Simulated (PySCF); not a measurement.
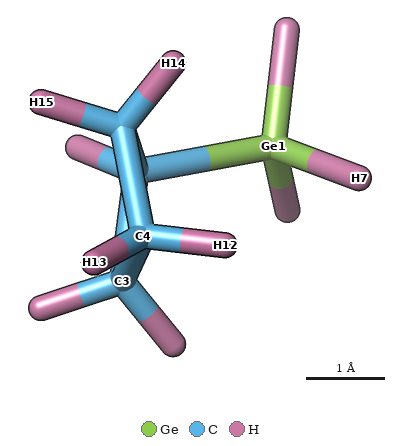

The structure as given in the input (stick view, seen at an oblique angle; atoms are numbered from 1 in the order of the input). Sticks mark near contacts. Bond lengths as drawn: C–C 1.54 to 1.55 Å, C–Ge 1.96 Å, C–H 1.10 Å and Ge–H 1.54 Å.

**NMR shielding calculation of C$_{4}$H$_{10}$Ge**

- system: C$_{4}$H$_{10}$Ge, SMILES [GeH3][CH]1CCC1
- method: GIAO PBE0/pcSseg-1 NMR shielding, non-relativistic, IEF-PCM water (PySCF 2.14.0)

The geometry comes from this level: PBE0-D3(BJ)/def2-SVP. It belongs to a series of runs on one base structure; here: solvent water. Figures and captions count atoms from 1; the log counts them from 0 in places.

Input:
```
{"job": {"kind": "nmr", "xc": "PBE0", "basis": "pcSseg-1", "solvent": "water", "pop": false}, "charge": 0, "multiplicity": 1}
Ge     1.994208     0.042893     0.224146
C      0.246601    -0.478224    -0.492278
C     -0.577517    -1.405025     0.436387
C     -1.375661    -0.173755     0.904695
C     -0.858749     0.594692    -0.326372
H      2.949813    -1.167118     0.250212
H      1.835006     0.573628     1.664936
H      2.617121     1.156988    -0.641900
H      0.406865    -0.847327    -1.517889
H     -1.201137    -2.101901    -0.145856
H     -0.044461    -1.990478     1.202855
H     -0.973077     0.240751     1.841397
H     -2.464550    -0.283418     1.017012
H     -0.555418     1.644355    -0.183033
H     -1.575709     0.562396    -1.162066
```

The first line tells a small driver script what to run in PySCF; the rest is the geometry in Å.

Machine: 1 CPU thread, shared host.

Command:
```bash
OMP_NUM_THREADS=1 python <driver script> task.json out
```

Log:
```
coarse grid: 52856 points
cycle   1  E = -2234.6484890448  dE = -3.346e-01  |g| = 8.727e-01  |ddm| = 3.430e+00
cycle   2  E = -2234.6209912108  dE =  2.750e-02  |g| = 8.893e-01  |ddm| = 9.087e-01
cycle   3  E = -2234.7071938458  dE = -8.620e-02  |g| = 9.948e-02  |ddm| = 5.948e-01
cycle   4  E = -2234.7089946112  dE = -1.801e-03  |g| = 3.648e-02  |ddm| = 1.060e-01
cycle   5  E = -2234.7092805890  dE = -2.860e-04  |g| = 4.888e-03  |ddm| = 3.349e-02
cycle   6  E = -2234.7092858249  dE = -5.236e-06  |g| = 8.696e-04  |ddm| = 5.854e-03
final grid: 111592 points
cycle   7  E = -2234.7093754371  dE = -1.674e-08  |g| = 9.640e-04  |ddm| = 2.115e-03
cycle   8  E = -2234.7093753287  dE =  1.084e-07  |g| = 1.197e-03  |ddm| = 1.750e-03
cycle   9  E = -2234.7093756659  dE = -3.372e-07  |g| = 4.884e-05  |ddm| = 9.005e-04
cycle  10  E = -2234.7093756664  dE = -5.039e-10  |g| = 1.303e-05  |ddm| = 5.765e-05
```

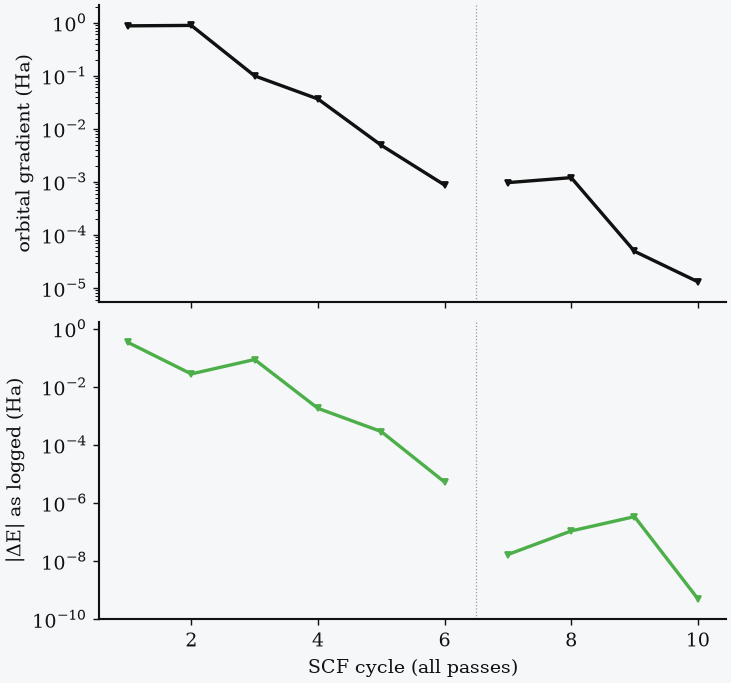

Convergence of the self-consistent field: orbital gradient and size of the energy change against the SCF cycle. The dotted line marks the change from a coarse to the final integration grid. The first 6 cycles use a coarse grid, the final grid takes over at cycle 7, and the field converges after 10 cycles in all.

```
converged SCF energy = -2234.7093756664

GIAO shielding tensors (ppm)
atom      isotropic    diamagn.    paramagn.     s11        s22        s33       span
  0 Ge    1540.327    2755.890   -1215.563   1461.185   1495.286   1664.511    203.327
  1 C      164.906     249.362     -84.456    150.952    163.713    180.054     29.102
  2 C      158.140     249.251     -91.110    141.956    157.298    175.166     33.210
  3 C      162.972     249.987     -87.015    145.654    164.368    178.893     33.239
  4 C      158.116     247.296     -89.179    141.928    157.270    175.152     33.224
  5 H       27.533      28.469      -0.936     21.336     22.515     38.748     17.412
  6 H       27.286      28.724      -1.438     20.994     23.666     37.197     16.203
  7 H       27.534      28.536      -1.002     21.337     22.529     38.738     17.401
  8 H       29.280      31.380      -2.100     23.989     28.612     35.238     11.250
  9 H       28.713      30.152      -1.439     25.690     26.240     34.210      8.520
 10 H       29.563      30.297      -0.734     25.118     27.892     35.679     10.561
 11 H       29.004      30.522      -1.518     25.372     28.192     33.448      8.076
 12 H       29.444      29.326       0.118     25.561     26.006     36.763     11.202
 13 H       29.564      30.522      -0.959     25.119     27.901     35.671     10.551
 14 H       28.713      30.276      -1.563     25.689     26.239     34.210      8.521
```

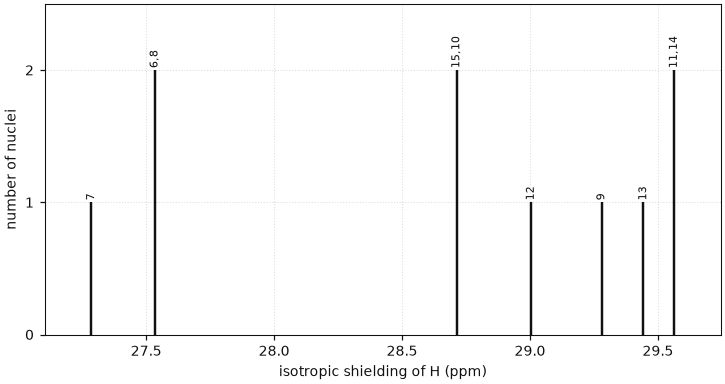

Isotropic shieldings of the hydrogen nuclei in this fixed geometry, labelled by atom number; shielding grows to the right, so chemical shift grows to the left. The least shielded is H7 (27.3 ppm), the most shielded H14 (29.6 ppm).

Summary:

| quantity | value |
| --- | --- |
| outcome | converged |
| total energy | −2234.709376 hartree |
| HOMO | −7.79 eV |
| LUMO | 1.10 eV |
| dipole moment | 1.10 D |
| isotropic shielding, Ge | 1540.3 ppm |
| isotropic shielding, C | 158.1 to 164.9 ppm |
| isotropic shielding, H | 27.3 to 29.6 ppm |
| wall time | 14 s |
| peak memory | 1 GiB |

Remarks:

Spin–orbit coupling is left out, which matters for the heavy atoms.

Hardware: one thread of Arm Neoverse V2. The machine was shared with other jobs.
